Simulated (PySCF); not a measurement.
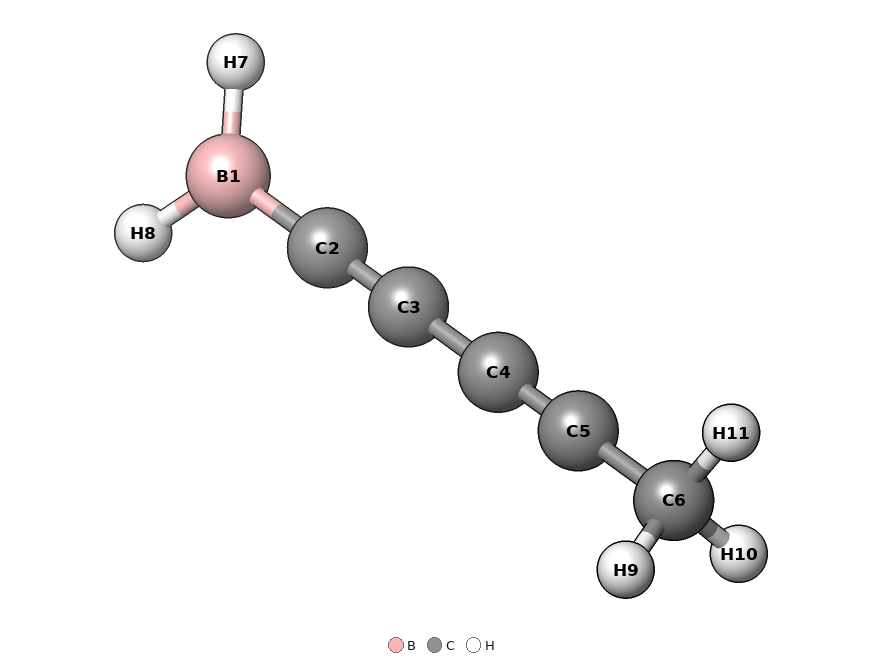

The computed structure is the end point of a GFN2-xTB optimisation. No frequency run is at hand to confirm it as a minimum. Method: delta-SCF UKS SCAN, pcX-2 on the ionised atom, pcseg-1 elsewhere, spin-free X2C (PySCF 2.14.0).

Give the core-electron binding energies (to vacuum) of B1 1s, C2 1s, C3 1s, C4 1s, C5 1s, C6 1s.

```csv
atom,level,binding energy (eV)
B1,1s,195.1
C2,1s,289.8
C3,1s,291.0
C4,1s,290.9
C5,1s,290.6
C6,1s,291.9
```

The geometry is semi-empirical. Around B such bond lengths and angles can be off by a tenth of an ångström or more and by several degrees, and values that hang on the shape move with them.

The PySCF run behind this (11 atoms in its input) took 35 s of wall time on one thread (processor not recorded).
